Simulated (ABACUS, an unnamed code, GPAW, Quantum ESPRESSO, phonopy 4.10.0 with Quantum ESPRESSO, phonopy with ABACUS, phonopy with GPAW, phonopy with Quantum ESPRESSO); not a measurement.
**CsH3Pb (Pm-3m): frozen phonons in the unit cell**

Aim: the zone-centre modes of CsH3Pb (Pm-3m) from the forces on displaced atoms, in more than one program.

Calculated with Quantum ESPRESSO 7.5; DFT LDA, plane waves, GBRV ultrasoft pseudopotentials (first level).

The structure was built from a prototype and need not be the compound's stable phase.

### Step 1. The structure

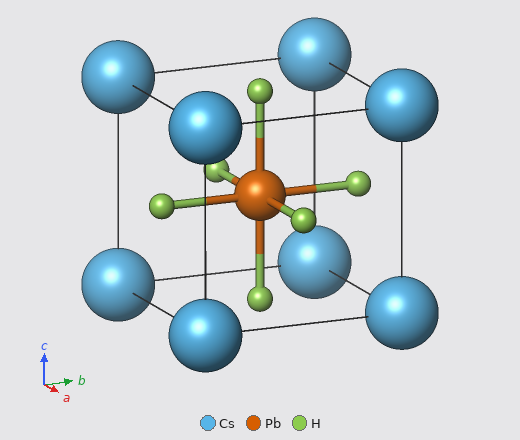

Start, viewed slightly off an axis; caesium blue, lead orange, hydrogen green. Some periodic images of atoms are drawn too.

Structure file:

```cif
data_structure
_symmetry_space_group_name_H-M 'Pm-3m'
_symmetry_Int_Tables_number 221
_cell_length_a 4.9784
_cell_length_b 4.9784
_cell_length_c 4.9784
_cell_angle_alpha 90.000
_cell_angle_beta 90.000
_cell_angle_gamma 90.000
_cell_volume 123.39
loop_
_atom_site_label
_atom_site_type_symbol
_atom_site_symmetry_multiplicity
_atom_site_Wyckoff_symbol
_atom_site_fract_x
_atom_site_fract_y
_atom_site_fract_z
_atom_site_occupancy
Cs1 Cs 1 a 0.00000 0.00000 0.00000 1
Pb1 Pb 1 b 0.50000 0.50000 0.50000 1
H1 H 3 c 0.50000 0.50000 0.00000 1
```

### Step 2. A first look

A cheap run with smearing and empty bands tells whether the crystal has a gap, which sets the smearing width and the k meshes later on.

This step: DFT LDA, scalar-relativistic, plane waves, PAW; PAW set soft_1 (unnamed code).

input.yaml

```yaml
crystal:
  lattice:
    - [4.9784, 0.0, 0.0]
    - [0.0, 4.9784, 0.0]
    - [0.0, 0.0, 4.9784]
  atoms:
    - { symbol: Cs, position: [0.0, 0.0, 0.0] }
    - { symbol: Pb, position: [0.5, 0.5, 0.5] }
    - { symbol: H, position: [0.5, 0.5, 0.0] }
    - { symbol: H, position: [0.5, 0.0, 0.5] }
    - { symbol: H, position: [0.0, 0.5, 0.5] }
kpoints:
  mp_grid: { grid: [4, 4, 4] }
hamiltonian:
  xc: lda
  pseudopotentials: { kind: paw, paw: { folder: soft_1 }, xc_functional: pbe }
scf:
  occupations: { method: gaussian, width: 0.1 }
output:
  forces: true
  stress: true
  eigenvalues: true
```

Started as:

```bash
> dft run input.yaml --threads 2 --pin off --max-ram 5120MiB --backend cpu --events-out ev --progress --plain --runs-dir out
```

Numbers of over 12 decimals in the logs are rounded to 6 here.

The log of the run:

```text
Engine: dft, x86_64-unknown-linux-gnu
Pseudopotentials: kind: paw
Pseudopotential: Cs, paw, valence charge 9, recommended cutoff 420 eV (normal), soft_1/Cs.paw
Pseudopotential: Pb, paw, valence charge 14, recommended cutoff 420 eV (normal), soft_1/Pb.paw
Pseudopotential: H, paw, valence charge 1, recommended cutoff 420 eV (normal), soft_1/H.paw
Functional definition: SPW92
  exchange = slater_x
  correlation = pw_c
Crystal: 5 atoms, lattice volume = 123.387 Å³
Basis set: ecut = 420 eV, 2469 PW (Γ)
Bands: 18, of which v1, the nominal top of the filled ones, is band 13 counted from 1 (12 counted from 0)
Symmetry: 48 space group operations
Space group: Pm-3m (ITA 221), of the structure as read, at distance tolerance 5.0e-5 Å
k-points: 10 of 64
Non-local potential: Cs, projectors of the file, l = 0: 3, l = 1: 2, l = 2: 2, l = 3: 2
Non-local potential: Pb, projectors of the file, l = 0: 2, l = 1: 2, l = 2: 2, l = 3: 1
[...]
--- Forces (eV/Å), atoms counted from 1 ---
  atom   1  Cs     0.00000000     0.00000000     0.00000000
  atom   2  Pb     0.00000000    -0.00000000    -0.00000000
  atom   3  H      0.00000000     0.00000000     0.00000000
  atom   4  H      0.00000000    -0.00000000     0.00000000
  atom   5  H      0.00000000     0.00000000    -0.00000000
  max |Σ_I F_I| component: 3.46e-29 eV/Å
--- Stress (GPa, compression-positive) ---
       -4.298202       0.000000       0.000000
        0.000000      -4.298202      -0.000000
        0.000000      -0.000000      -4.298202
  P = ⅓ Tr σ = -4.2982 GPa (-42.982 kbar)
--- Band table (eV; the first three rows and the last of 10) ---
  k-point 0: bands = [... 9 lower, -4.8563, 2.5133, 2.5133, 3.7485, 4.6723, 4.6723, 4.6723, 8.4319, ... 1 higher]
  k-point 1: bands = [... 9 lower, -4.4388, 1.1718, 2.6226, 3.5891, 4.6097, 4.6097, 7.0888, 7.6030, ... 1 higher]
  k-point 2: bands = [... 9 lower, -4.1487, 0.2327, 2.7457, 3.9189, 4.5393, 4.5393, 7.0020, 7.7546, ... 1 higher]
  k-point 9: bands = [... 9 lower, -4.0126, 0.4668, 0.4668, 0.4668, 8.0891, 8.0891, 8.0891, 9.5408, ... 1 higher]
[key lines of the parts left out:]
SCF converged after 7 iterations
Free energy (F): -17155.030371 eV
Fermi energy:    4.223710 eV
```

It took 1.9 s on 2 threads of AMD EPYC 7B13 (Zen 3), shared host; peak memory 0.4 GiB.

Worked out from the results:

```yaml
pressure: -4.298 GPa
volume_per_atom: 24.68 Å³
gap_on_the_k_mesh: 0.6204 eV
```

A gap of 0.62 eV opens on this mesh, so the crystal is taken as an insulator; the start stands at -4.3 GPa.

### Step 3. The level's own cell, Quantum ESPRESSO LDA

A level has its own equilibrium cell, which is sought here; levels that aren't relaxed below take the first one's cell. Plane waves with GBRV ultrasoft potentials: the basis doesn't move with the atoms and converges with the cutoff.

This step: DFT LDA, plane waves, GBRV ultrasoft pseudopotentials (Quantum ESPRESSO 7.5).

relax.py

```python
import os
import numpy as np
from ase.io import read, write
from ase.calculators.espresso import Espresso, EspressoProfile
from ase.constraints import FixSymmetry
from ase.optimize import BFGS
from ase.filters import FrechetCellFilter

def calculator(label):
    return Espresso(profile=EspressoProfile(command='mpirun -n 2 pw.x -nk 2', pseudo_dir=os.path.abspath('pseudo')), directory=label,
                    pseudopotentials={'Cs': 'Cs.upf', 'Pb': 'Pb.upf', 'H': 'H.upf'}, kpts=(6, 6, 6),
                    input_data=dict(ecutwfc=54.0, ecutrho=324.0, occupations='smearing', smearing='gaussian', degauss=0.002, conv_thr=1e-10,
                                    mixing_beta=0.7, electron_maxstep=200, tprnfor=True, tstress=True))

atoms = read('POSCAR')
atoms.set_constraint(FixSymmetry(atoms, symprec=1e-3))
atoms.calc = calculator('relax')
opt = BFGS(FrechetCellFilter(atoms), trajectory='relax.traj')
if not opt.run(fmax=0.002, steps=80):
    raise RuntimeError('relaxation not converged')
print('cell', atoms.cell.cellpar().round(4), 'volume per atom', round(atoms.get_volume() / len(atoms), 4))
```

POSCAR

```
Cs Pb H 
 1.0000000000000000
     4.9783999999999997    0.0000000000000000    0.0000000000000000
     0.0000000000000000    4.9783999999999997    0.0000000000000000
     0.0000000000000000    0.0000000000000000    4.9783999999999997
 Cs  Pb  H  
   1   1   3
Direct
  0.0000000000000000  0.0000000000000000  0.0000000000000000
  0.5000000000000000  0.5000000000000000  0.5000000000000000
  0.5000000000000000  0.5000000000000000  0.0000000000000000
  0.5000000000000000  0.0000000000000000  0.5000000000000000
  0.0000000000000000  0.5000000000000000  0.5000000000000000
```

Started as:

```bash
> python relax.py
```

The log of the run:

```text
[clock times left out]
Step          Energy          fmax
BFGS:    0    -3135.377467        0.738370
BFGS:    1    -3135.400626        0.726260
BFGS:    2    -3135.759617        0.462458
BFGS:    3    -3135.949853        0.162744
BFGS:    4    -3135.976718        0.010769
BFGS:    5    -3135.976824        0.003432
BFGS:    6    -3135.976830        0.000017
cell [ 4.492  4.492  4.492 90.    90.    90.   ] volume per atom 18.1281
```

The steps of the relaxation:

```tsv
step	energy less that of the first step (eV)	volume (Å³)
1	0.0000	123.39
2	-0.0232	122.61
3	-0.3822	108.74
4	-0.5724	96.45
5	-0.5993	90.36
6	-0.5994	90.73
7	-0.5994	90.64
```

```tsv
conventional cell, symmetrised	before	after	change
a (Å)	4.978	4.492	-9.8 %
b (Å)	4.978	4.492	-9.8 %
c (Å)	4.978	4.492	-9.8 %
volume (Å³/atom)	24.68	18.13	-26.5 %
```

Final coordinates:

```xyz
5
Lattice="4.4920 0.0000 0.0000 0.0000 4.4920 0.0000 0.0000 0.0000 4.4920" Properties=species:S:1:pos:R:3 pbc="T T T"
Cs    0.0000    0.0000    0.0000
Pb    2.2460    2.2460    2.2460
H     2.2460    2.2460    0.0000
H     2.2460    0.0000    2.2460
H     0.0000    2.2460    2.2460
```

Numbers from this step:

```
volume per atom : 18.13 Å³
```

The cutoff is raised for this step, since the stress converges more slowly than the forces and a low one would shrink the cell.

### Step 4. Forces on displaced atoms, Quantum ESPRESSO LDA (own cell)

At the zone centre all cells move alike, so single atoms of the unit cell are moved, by 0.03 Å along the few directions that symmetry leaves unlike.

forces.py

```python
import os
import numpy as np
from ase.io import read, write
from ase.calculators.espresso import Espresso, EspressoProfile
from glob import glob

def calculator(label):
    return Espresso(profile=EspressoProfile(command='mpirun -n 2 pw.x -nk 2', pseudo_dir=os.path.abspath('pseudo')), directory=label,
                    pseudopotentials={'Cs': 'Cs.upf', 'Pb': 'Pb.upf', 'H': 'H.upf'}, kpts=(6, 6, 6),
                    input_data=dict(ecutwfc=40.0, ecutrho=240.0, occupations='smearing', smearing='gaussian', degauss=0.002, conv_thr=1e-10,
                                    mixing_beta=0.7, electron_maxstep=200, tprnfor=True, tstress=False))

forces = []
for name in sorted(glob('POSCAR-*')):
    atoms = read(name, format='vasp')
    atoms.calc = calculator(name.replace('POSCAR', 'disp'))
    forces.append(atoms.get_forces())
    print(name, 'energy', round(atoms.get_potential_energy(), 6), 'eV  largest force', round(float(abs(forces[-1]).max()), 5), 'eV/A', flush=True)
np.save('forces.npy', np.array(forces))
```

POSCAR

```
Cs Pb H 
 1.0000000000000000
     4.4920143999999995    0.0000000000000000    0.0000000000000000
     0.0000000000000000    4.4920143999999995    0.0000000000000000
     0.0000000000000000    0.0000000000000000    4.4920143999999995
 Cs  Pb  H  
   1   1   3
Direct
  0.0000000000000000  0.0000000000000000  0.0000000000000000
  0.5000000000000000  0.5000000000000000  0.5000000000000000
  0.5000000000000000  0.5000000000000000  0.0000000000000000
  0.5000000000000000  0.0000000000000000  0.5000000000000000
  0.0000000000000000  0.5000000000000000  0.5000000000000000
```

displace.py

```python
import phonopy
from phonopy.interface.calculator import read_crystal_structure, write_supercells_with_displacements

cell, info = read_crystal_structure('POSCAR', interface_mode='vasp')
ph = phonopy.Phonopy(cell, supercell_matrix=[1, 1, 1], primitive_matrix='P')
ph.generate_displacements(distance=0.03)
write_supercells_with_displacements('vasp', ph.supercell, ph.supercells_with_displacements)
ph.save('phonopy_disp.yaml')
print(len(ph.supercells_with_displacements), 'displaced supercells of', len(ph.supercell), 'atoms')
```

Started as:

```bash
> python displace.py
> python forces.py
```

The log of the run:

```text
POSCAR-001 energy -3135.969958 eV  largest force 0.04812 eV/A
POSCAR-002 energy -3135.970095 eV  largest force 0.07728 eV/A
POSCAR-003 energy -3135.971701 eV  largest force 0.1157 eV/A
```

The largest force components lie between 0.048 and 0.12 eV/Å. The forces are taken at 40 Ry, well under the cutoff of the relaxation, so they carry a larger basis error.

### Step 5. Force constants by phonopy, Quantum ESPRESSO LDA (own cell)

Forces over shifts give the constants, symmetry fills in the rest, and the drift of the forces is removed so that the acoustic modes vanish at Γ.

phonons.py

```python
import numpy as np
import phonopy

ph = phonopy.load('phonopy_disp.yaml', produce_fc=False, is_nac=False)
f = np.load('forces.npy')
ph.forces = f - f.mean(axis=1, keepdims=True)
ph.produce_force_constants()
ph.symmetrize_force_constants()
ph.run_qpoints([[0, 0, 0]])
print('THz', np.round(ph.qpoints.frequencies[0], 3))
ph.set_irreps([0, 0, 0], degeneracy_tolerance=0.05)
ph.show_irreps()
```

Started as:

```bash
> python phonons.py
```

The log of the run:

```text
THz [-37.272 -37.272 -37.272  -0.     -0.      0.      2.055   2.055   2.055
   9.424   9.424   9.424  13.928  13.928  13.928]

-------------------------------
  Irreducible representations
-------------------------------
q-point: [0. 0. 0.]
Point group: m-3m
Point group at q-point: m-3m

Original rotation matrices:

     1         2         3         4         5         6
 --------  --------  --------  --------  --------  --------
  1  0  0  -1  0  0   0 -1  0   0  1  0  -1  0  0   1  0  0
  0  1  0   0 -1  0   1  0  0  -1  0  0   0 -1  0   0  1  0
  0  0  1   0  0 -1   0  0  1   0  0 -1   0  0  1   0  0 -1

     7         8         9        10        11        12
 --------  --------  --------  --------  --------  --------
  0  1  0   0 -1  0   1  0  0  -1  0  0   0 -1  0   0  1  0
 -1  0  0   1  0  0   0 -1  0   0  1  0  -1  0  0   1  0  0
  0  0  1   0  0 -1   0  0 -1   0  0  1   0  0 -1   0  0  1

    13        14        15        16        17        18
 --------  --------  --------  --------  --------  --------
 -1  0  0   1  0  0   0  1  0   0 -1  0   0  0  1   0  0 -1
  0  1  0   0 -1  0   1  0  0  -1  0  0   1  0  0  -1  0  0
  0  0 -1   0  0  1   0  0 -1   0  0  1   0  1  0   0 -1  0

    19        20        21        22        23        24
 --------  --------  --------  --------  --------  --------
  0  0  1   0  0 -1   0  0  1   0  0 -1   0  0  1   0  0 -1
  0 -1  0   0  1  0  -1  0  0   1  0  0   0  1  0   0 -1  0
  1  0  0  -1  0  0   0 -1  0   0  1  0  -1  0  0   1  0  0

    25        26        27        28        29        30
 --------  --------  --------  --------  --------  --------
  0  0 -1   0  0  1   0  0 -1   0  0  1   0  0 -1   0  0  1
  1  0  0  -1  0  0   0 -1  0   0  1  0  -1  0  0   1  0  0
  0 -1  0   0  1  0  -1  0  0   1  0  0   0  1  0   0 -1  0

    31        32        33        34        35        36
 --------  --------  --------  --------  --------  --------
  0  0 -1   0  0  1   0  1  0   0 -1  0   1  0  0  -1  0  0
[...]
37        38        39        40        41        42
 --------  --------  --------  --------  --------  --------
[...]
43        44        45        46        47        48
 --------  --------  --------  --------  --------  --------
[...]
Transformation matrix:

 1.000  0.000  0.000
 0.000  1.000  0.000
 0.000  0.000  1.000

Rotation matrices after transformation matrix:

     E         i        C4        S4       C4^2       sgh
 --------  --------  --------  --------  --------  --------
[...]
C4        S4       C4^2       sgh       C2        sgd
 --------  --------  --------  --------  --------  --------
[...]
C4^2       sgh       C2        sgd       C3        S6
 --------  --------  --------  --------  --------  --------
[...]
C2        sgd       C3        S6        C4        S4
 --------  --------  --------  --------  --------  --------
[...]
C3        S6        C2        sgd       C3        S6
 --------  --------  --------  --------  --------  --------
[...]
C4        S4        C3        S6        C4        S4
 --------  --------  --------  --------  --------  --------
[...]
0  1  0   0 -1  0   0  0  1   0  0 -1   0  0  1   0  0 -1
  1  0  0  -1  0  0   1  0  0  -1  0  0   0 -1  0   0  1  0

    C3        S6        C2        sgd       C3        S6
 --------  --------  --------  --------  --------  --------
  0 -1  0   0  1  0  -1  0  0   1  0  0   0 -1  0   0  1  0
  0  0  1   0  0 -1   0  0  1   0  0 -1   0  0 -1   0  0  1
 -1  0  0   1  0  0   0  1  0   0 -1  0   1  0  0  -1  0  0

    C2        sgd       C3        S6        C4        S4
 --------  --------  --------  --------  --------  --------
 -1  0  0   1  0  0   0  1  0   0 -1  0   1  0  0  -1  0  0
  0  0 -1   0  0  1   0  0 -1   0  0  1   0  0 -1   0  0  1
  0 -1  0   0  1  0  -1  0  0   1  0  0   0  1  0   0 -1  0

Character table:

  1 ( -37.272): T1u
    ( 3,   0.0) ( 3, 180.0) ( 1,   0.0) ( 1, 180.0) ( 1, 180.0) ( 1,   0.0)
    ( 1,   0.0) ( 1, 180.0) ( 1, 180.0) ( 1,   0.0) ( 1, 180.0) ( 1,   0.0)
    ( 1, 180.0) ( 1,   0.0) ( 1, 180.0) ( 1,   0.0) ( 0,   0.0) ( 0,   0.0)
    ( 1, 180.0) ( 1,   0.0) ( 0,   0.0) ( 0,   0.0) ( 1,   0.0) ( 1, 180.0)
    ( 0,   0.0) ( 0,   0.0) ( 1, 180.0) ( 1,   0.0) ( 0,   0.0) ( 0,   0.0)
    ( 1,   0.0) ( 1, 180.0) ( 0,   0.0) ( 0,   0.0) ( 1,   0.0) ( 1, 180.0)
    ( 0,   0.0) ( 0,   0.0) ( 1, 180.0) ( 1,   0.0) ( 0,   0.0) ( 0,   0.0)
    ( 1, 180.0) ( 1,   0.0) ( 0,   0.0) ( 0,   0.0) ( 1,   0.0) ( 1, 180.0)

  4 (  -0.000): T1u
    ( 3,   0.0) ( 3, 180.0) ( 1,   0.0) ( 1, 180.0) ( 1, 180.0) ( 1,   0.0)
    ( 1,   0.0) ( 1, 180.0) ( 1, 180.0) ( 1,   0.0) ( 1, 180.0) ( 1,   0.0)
    ( 1, 180.0) ( 1,   0.0) ( 1, 180.0) ( 1,   0.0) ( 0,   0.0) ( 0,   0.0)
    ( 1, 180.0) ( 1,   0.0) ( 0,   0.0) ( 0,   0.0) ( 1,   0.0) ( 1, 180.0)
    ( 0,   0.0) ( 0,   0.0) ( 1, 180.0) ( 1,   0.0) ( 0,   0.0) ( 0,   0.0)
    ( 1,   0.0) ( 1, 180.0) ( 0,   0.0) ( 0,   0.0) ( 1,   0.0) ( 1, 180.0)
    ( 0,   0.0) ( 0,   0.0) ( 1, 180.0) ( 1,   0.0) ( 0,   0.0) ( 0,   0.0)
    ( 1, 180.0) ( 1,   0.0) ( 0,   0.0) ( 0,   0.0) ( 1,   0.0) ( 1, 180.0)

  7 (   2.055): T1u
[...]
10 (   9.424): T2u
[...]
13 (  13.928): T1u
    ( 3,   0.0) ( 3, 180.0) ( 1,   0.0) ( 1, 180.0) ( 1, 180.0) ( 1,   0.0)
    ( 1,   0.0) ( 1, 180.0) ( 1, 180.0) ( 1,   0.0) ( 1, 180.0) ( 1,   0.0)
    ( 1, 180.0) ( 1,   0.0) ( 1, 180.0) ( 1,   0.0) ( 0,   0.0) ( 0,   0.0)
    ( 1, 180.0) ( 1,   0.0) ( 0,   0.0) ( 0,   0.0) ( 1,   0.0) ( 1, 180.0)
    ( 0,   0.0) ( 0,   0.0) ( 1, 180.0) ( 1,   0.0) ( 0,   0.0) ( 0,   0.0)
    ( 1,   0.0) ( 1, 180.0) ( 0,   0.0) ( 0,   0.0) ( 1,   0.0) ( 1, 180.0)
    ( 0,   0.0) ( 0,   0.0) ( 1, 180.0) ( 1,   0.0) ( 0,   0.0) ( 0,   0.0)
    ( 1, 180.0) ( 1,   0.0) ( 0,   0.0) ( 0,   0.0) ( 1,   0.0) ( 1, 180.0)
```

Numbers from this step:

| Quantity | Value |
| --- | --- |
| highest optical zone-centre mode (no LO-TO term) | 464.6 cm⁻¹ |
| lowest optical zone-centre mode | -1243 cm⁻¹ |

No LO-TO term; unit eigenvectors of the mass-weighted matrix. The modes at Γ (shares of kinetic energy by element, %) (negative means imaginary):

```tsv
mode	frequency (cm⁻¹)	symmetry	Cs %	Pb %	H %
1	-1243.2	T1u	0	0	100
2	-1243.2	T1u	0	0	100
3	-1243.2	T1u	0	0	100
4	0.0	T1u	39	60	1
5	0.0	T1u	39	60	1
6	0.0	T1u	39	60	1
7	68.6	T1u	61	39	0
8	68.6	T1u	61	39	0
9	68.6	T1u	61	39	0
10	314.3	T2u	0	0	100
11	314.3	T2u	0	0	100
12	314.3	T2u	0	0	100
13	464.6	T1u	0	1	99
14	464.6	T1u	0	1	99
15	464.6	T1u	0	1	99
```

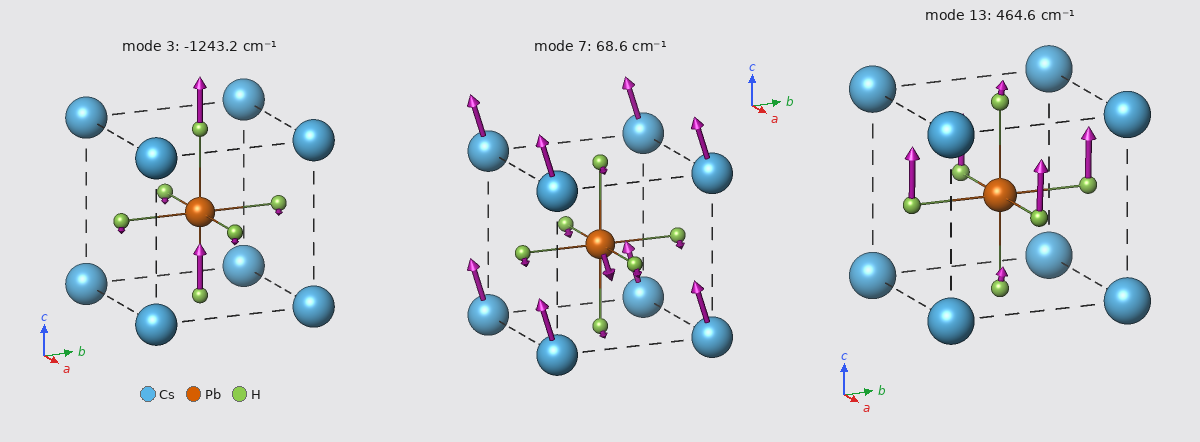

Displacement patterns of modes 3, 7 and 13 at Γ; arrows are exaggerated. Some periodic images of atoms are drawn too.

The lowest optical mode at Γ is imaginary, 1243i cm⁻¹.

### Step 6. Displaced cells, GPAW LDA

Plane waves don't move with the atoms and converge with the cutoff; the PAW setups add fixed atomic parts.

This step: DFT LDA, scalar-relativistic, plane waves, GPAW PAW setups (GPAW 26.7.0).

forces.py

```python
import os
import numpy as np
from ase.io import read, write
from gpaw import GPAW, PW, FermiDirac
from glob import glob
from ase.parallel import parprint, world

def calculator(label):
    return GPAW(mode=PW(650), xc='LDA', kpts={'size': (6, 6, 6), 'gamma': True}, occupations=FermiDirac(0.01),
                convergence={'forces': 1e-4, 'density': 1e-7}, maxiter=200, txt=label + '.txt')

forces = []
for name in sorted(glob('POSCAR-*')):
    atoms = read(name, format='vasp')
    atoms.calc = calculator(name.replace('POSCAR', 'disp'))
    forces.append(atoms.get_forces())
    parprint(name, 'energy', round(atoms.get_potential_energy(), 6), 'eV  largest force', round(float(abs(forces[-1]).max()), 5), 'eV/A', flush=True)
if world.rank == 0:
    np.save('forces.npy', np.array(forces))
```

POSCAR is that of step 4.

displace.py is that of step 4.

Started as:

```bash
> python displace.py
> mpirun -n 2 gpaw python forces.py
```

The log of the run:

```text
POSCAR-001 energy -15.759973 eV  largest force 0.04896 eV/A
POSCAR-002 energy -15.760213 eV  largest force 0.0832 eV/A
POSCAR-003 energy -15.761677 eV  largest force 0.11437 eV/A
```

Worked out from the results:

```yaml
net_force_left_over_by_displaced_cell: 0, 0, 1.00e-5 eV/Å
```

The largest force components lie between 0.049 and 0.11 eV/Å.

(Part 1 of 2 ends here.)

[Host names and launcher messages were left out of these logs when they were recorded.]

[Logs are printed without paths, hosts, clocks, repeated set-up lines and the standing remarks that a program may print on its own settings, such as how far it seeks lower states.]

[Hosts, paths, dates, database ids (printed as entryN), source tags and the programs' standing remarks are cut or masked in the printed files.]
